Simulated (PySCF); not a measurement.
## Electronic structure of C$_{4}$H$_{7}$FO$_{2}$Si (SMILES C=CCOC(=O)[SiH2]F) in real space

The calculation's input:

```
{"job": {"kind": "nmr", "xc": "PBE0", "basis": "pcSseg-1"}, "charge": 0, "multiplicity": 1}
C     -2.781645     0.267122     0.086126
C     -1.796685    -0.608734     0.131693
C     -0.714414    -0.703488    -0.899328
O      0.584293    -0.622743    -0.290695
C      1.092324     0.586268    -0.050964
O      0.531146     1.621097    -0.311085
Si     2.825122     0.376596     0.746111
F      3.657910    -0.554876    -0.266936
H     -2.869440     0.979063    -0.717547
H     -3.541245     0.306649     0.847955
H     -1.704289    -1.310817     0.949519
H     -0.730963    -1.679064    -1.393854
H     -0.811472     0.099668    -1.636109
H      2.726838    -0.392389     1.975115
H      3.528106     1.643637     0.808086
```

Command:

```sh
OMP_NUM_THREADS=1 python probes_run.py task.json out
```

Geometry: GFN2-xTB.

The calculation used PBE0/pcSseg-1, SCF density, gas phase, non-relativistic in PySCF.

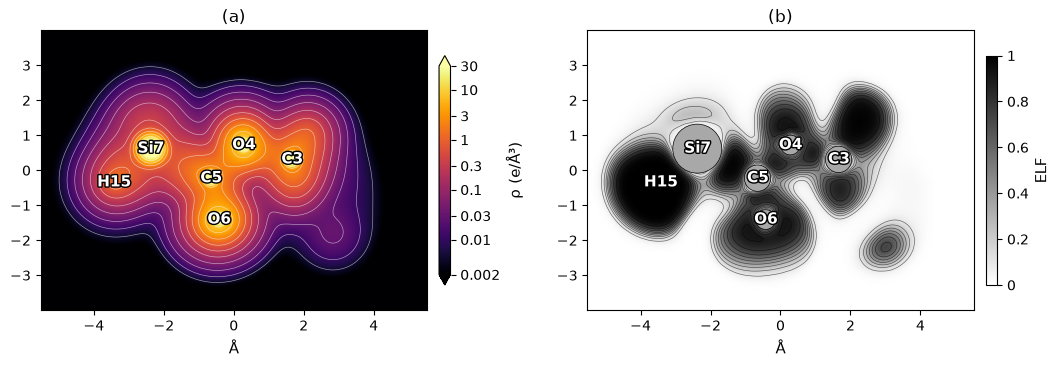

Figure 1. (a) total electron density; (b) ELF on the plane of atoms O4, C5 and Si7. Grey discs cover the atomic cores in the ELF map.

**What do the fields say about this system?**

- Atoms in the plane: C, O, Si and H.
- C–O (1.21 Å): ρ at the midpoint is about 3.3 e/Å³; the ELF peaks at about 0.85 between the atoms; a short, multiple covalent bond.
- C–Si (1.92 Å): ρ at the midpoint is about 0.95 e/Å³; the ELF peaks at about 1 between the atoms: localised, covalent bonding.
- C–O (1.33 Å): ρ is about 2.5 e/Å³ halfway; the ELF peaks at about 0.90 between the atoms, as expected for a polar covalent bond.
- The ELF also peaks beside O6 and O4, away from the bonds: lone-pair regions.

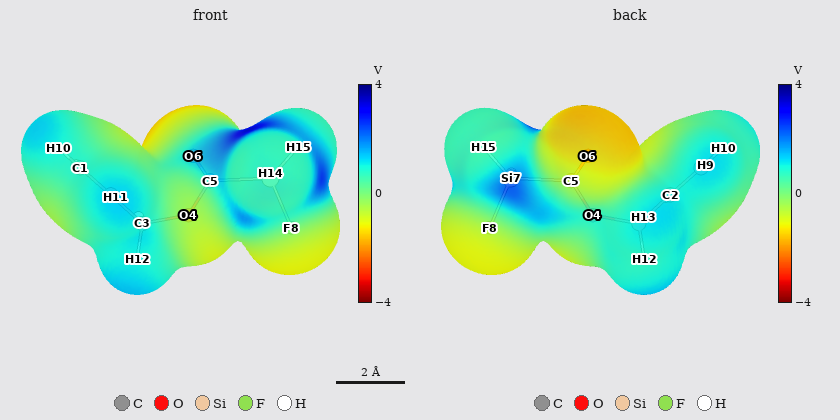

Figure 2. The electrostatic potential painted on the density surface at 0.004 e/bohr³, seen from the front and from behind; red is negative and blue positive.

**Where is the surface potential most negative and most positive?**

The most negative region (about −1.7 V, or −39 kcal/mol for a unit charge) lies over O6, the most positive (about +3.0 V, or +69 kcal/mol for a unit charge) over Si7. O6 is a likely acceptor of a hydrogen bond.

**What dipole moment does the calculation give?**

Its dipole moment is 1.77 D.

Run time: the PBE0/pcSseg-1 NMR shielding run behind this (15 atoms in its input) took 99 s (wall time) on one thread of Intel Xeon at 2.5 GHz, with a peak memory of 0.8 GiB. The host was shared, so the time is rough.
